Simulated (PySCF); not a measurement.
# NMR shielding calculation, with input and output: C5H7F3O

The run: NMR shielding calculation of C5H7F3O, SMILES O=C(CCF)CC(F)F. Method and program: GIAO KT3/pcSseg-1 NMR shielding, non-relativistic, IEF-PCM chloroform (PySCF 2.14.0).

The geometry comes from this level: GFN2-xTB. Figures and captions count atoms from 1; the log counts them from 0 in places.

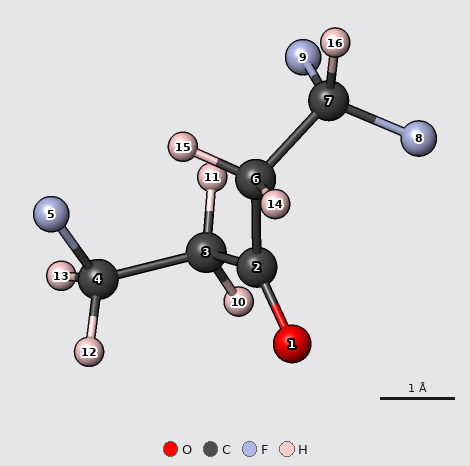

Fig. 1: The structure as given in the input (ball-and-stick view, seen at a tilt; atoms are numbered from 1 in the order of the input). Bond lengths as drawn: C–C 1.52 to 1.53 Å, C–F 1.35 to 1.37 Å, C–H 1.09 to 1.10 Å and C–O 1.20 Å.

### The input
```
{"job": {"xc": "KT3", "basis": "pcSseg-1", "solvent": "chloroform", "kind": "nmr", "pop": false}, "charge": 0, "multiplicity": 1}
O      0.136226     2.081370    -0.418438
C      0.031183     0.917302    -0.146996
C      0.723813    -0.171419    -0.942388
C      2.121563    -0.406948    -0.368321
F      2.038468    -0.947490     0.892225
C     -0.756343     0.441306     1.069457
C     -2.089339    -0.196525     0.691275
F     -2.799918     0.595400    -0.141932
F     -1.918908    -1.371286     0.034613
H      0.839227     0.163092    -1.973576
H      0.163206    -1.104530    -0.914319
H      2.679560     0.529876    -0.275865
H      2.678345    -1.123614    -0.979048
H     -0.967276     1.303130     1.704710
H     -0.170695    -0.296286     1.620292
H     -2.716711    -0.404433     1.572743
```

The first line tells a small driver script what to run in PySCF; the rest is the geometry in Å.

Machine: 1 CPU thread, shared host.

Run as:
```bash
OMP_NUM_THREADS=1 python <driver script> task.json out
```

### Log
```
coarse grid: 14120 points
cycle   1  E = -576.6509269291  dE =  1.163e+00  |g| = 1.314e+00  |ddm| = 3.463e+00
cycle   2  E = -575.5488742036  dE =  1.102e+00  |g| = 2.706e+00  |ddm| = 3.849e+00
cycle   3  E = -576.8884831076  dE = -1.340e+00  |g| = 4.740e-01  |ddm| = 3.307e+00
cycle   4  E = -576.9343227747  dE = -4.584e-02  |g| = 1.432e-01  |ddm| = 4.428e-01
cycle   5  E = -576.9371986220  dE = -2.876e-03  |g| = 5.488e-02  |ddm| = 1.103e-01
cycle   6  E = -576.9378111792  dE = -6.126e-04  |g| = 1.110e-02  |ddm| = 4.749e-02
cycle   7  E = -576.9378361273  dE = -2.495e-05  |g| = 2.617e-03  |ddm| = 7.570e-03
cycle   8  E = -576.9378375078  dE = -1.381e-06  |g| = 7.822e-04  |ddm| = 2.957e-03
final grid: 139664 points
cycle   9  E = -577.0904244462  dE = -2.263e-04  |g| = 4.220e-02  |ddm| = 5.957e-02
cycle  10  E = -577.0898277463  dE =  5.967e-04  |g| = 7.438e-02  |ddm| = 7.500e-02
cycle  11  E = -577.0906605038  dE = -8.328e-04  |g| = 9.891e-03  |ddm| = 5.220e-02
cycle  12  E = -577.0906793082  dE = -1.880e-05  |g| = 1.344e-03  |ddm| = 7.279e-03
cycle  13  E = -577.0906796226  dE = -3.144e-07  |g| = 4.314e-04  |ddm| = 1.188e-03
cycle  14  E = -577.0906796643  dE = -4.175e-08  |g| = 6.301e-05  |ddm| = 5.066e-04
cycle  15  E = -577.0906796652  dE = -8.615e-10  |g| = 2.163e-05  |ddm| = 7.988e-05
```

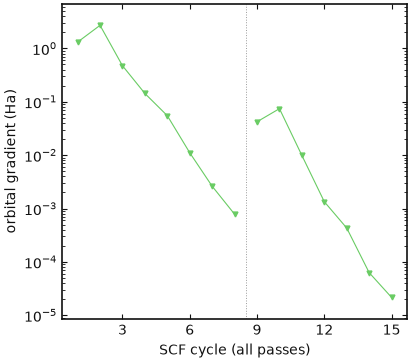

Fig. 2: Convergence of the self-consistent field: orbital gradient against the SCF cycle. The dotted line marks the change from a coarse to the final integration grid. The first 8 cycles use a coarse grid, the final grid takes over at cycle 9, and the field converges after 15 cycles in all.

```
converged SCF energy = -577.0906796652

GIAO shielding tensors (ppm)
atom      isotropic    diamagn.    paramagn.     s11        s22        s33       span
  0 O     -283.459     401.636    -685.095   -789.367   -362.390    301.380   1090.747
  1 C      -14.213     250.989    -265.202    -90.835    -50.865     99.060    189.895
  2 C      135.072     253.796    -118.724    119.383    128.925    156.909     37.527
  3 C       97.252     240.300    -143.048     61.246     80.541    149.970     88.724
  4 F      400.626     477.572     -76.946    349.961    401.708    450.210    100.249
  5 C      129.631     255.122    -125.491    114.616    122.527    151.751     37.134
  6 C       64.054     237.017    -172.963     43.114     65.919     83.128     40.014
  7 F      290.338     475.645    -185.307    197.420    311.499    362.095    164.675
  8 F      295.860     477.882    -182.021    188.765    314.882    383.933    195.168
  9 H       29.504      30.829      -1.325     27.066     27.764     33.683      6.617
 10 H       27.956      32.468      -4.512     25.129     27.695     31.044      5.915
 11 H       26.727      28.128      -1.400     22.437     26.846     30.899      8.461
 12 H       26.409      26.849      -0.440     22.039     26.391     30.797      8.758
 13 H       29.003      30.503      -1.500     26.942     27.822     32.246      5.304
 14 H       28.230      31.956      -3.727     25.570     28.503     30.617      5.047
 15 H       24.957      25.800      -0.843     22.414     23.789     28.669      6.255
```

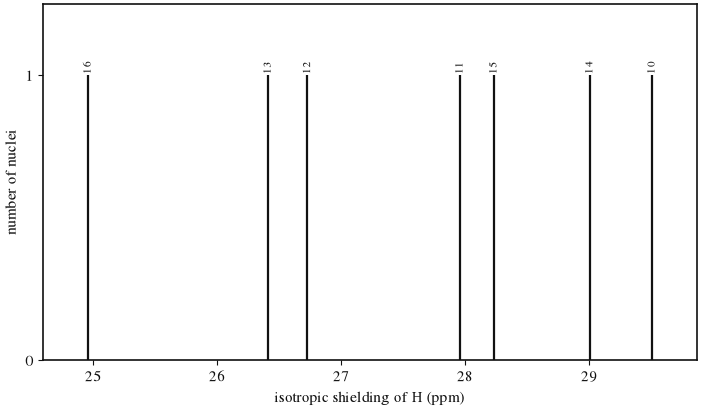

Fig. 3: Isotropic shieldings of the hydrogen nuclei in this fixed geometry, labelled by atom number; shielding grows to the right, so chemical shift grows to the left. The least shielded is H16 (25.0 ppm), the most shielded H10 (29.5 ppm).

### Key numbers

- outcome: converged
- total energy: −577.090680 hartree
- HOMO: −6.11 eV
- LUMO: −1.91 eV
- dipole moment: 2.16 D
- isotropic shielding, O: −283.5 ppm
- isotropic shielding, C: −14.2 to 135.1 ppm
- isotropic shielding, F: 290.3 to 400.6 ppm
- isotropic shielding, H: 25.0 to 29.5 ppm
- wall time: 15 s
- peak memory: 0.76 GiB

Hardware used: one thread of Intel Xeon 6975P-C. The machine was shared with other jobs.
